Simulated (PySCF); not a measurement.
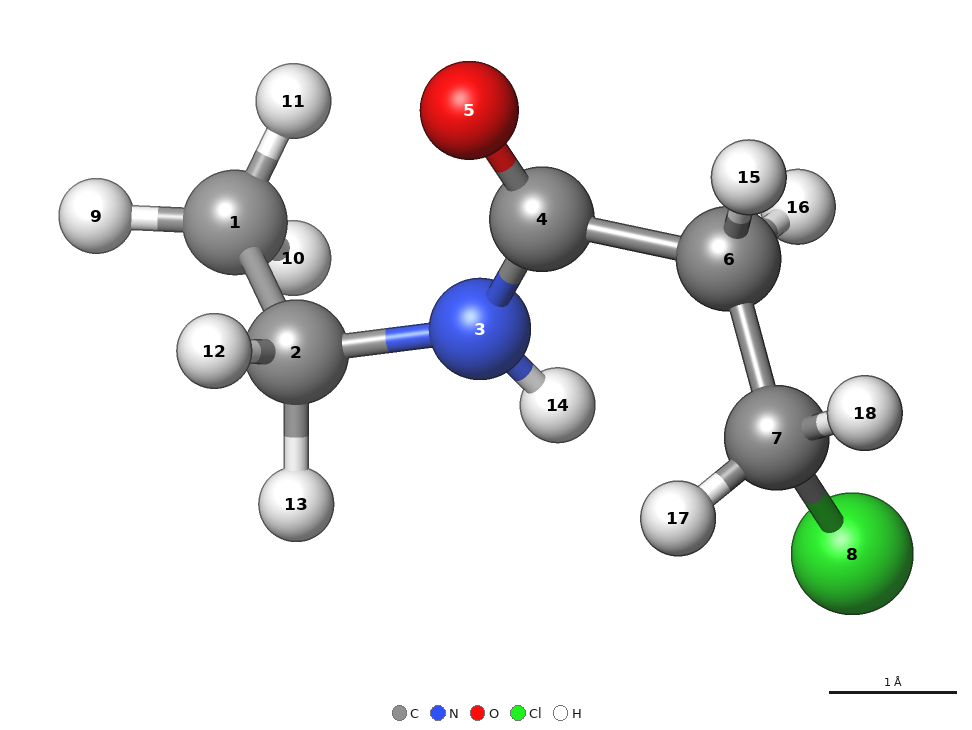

Geometry: a frame of a GFN2-xTB molecular-dynamics simulation, not a minimum.

**How are the neighbours of atom 4 arranged?**

C4 has 3 neighbours (N3 at 1.36, O5 at 1.20, C6 at 1.56 Å); the arrangement is trigonal planar.

**What is the geometry at N3?**

N3 has 3 neighbours (C2 at 1.51, C4 at 1.36, H14 at 0.99 Å); the arrangement is trigonal planar.

**What is the geometry at C2?**

C2 has 4 neighbours (C1 at 1.54, N3 at 1.51, H12 at 1.08, H13 at 1.22 Å); the arrangement is tetrahedral.

**What is the geometry at C7?**

C7 has 4 neighbours (C6 at 1.50, Cl8 at 1.75, H17 at 1.03, H18 at 1.05 Å); the arrangement is tetrahedral.

**What is the dihedral angle O5–C4–C6–C7?**

126° in size, that is anticlinal.

The PBE0/pcSseg-1 NMR shielding run behind this (18 atoms in its input) took 86 s (wall time) on one thread (processor not recorded).
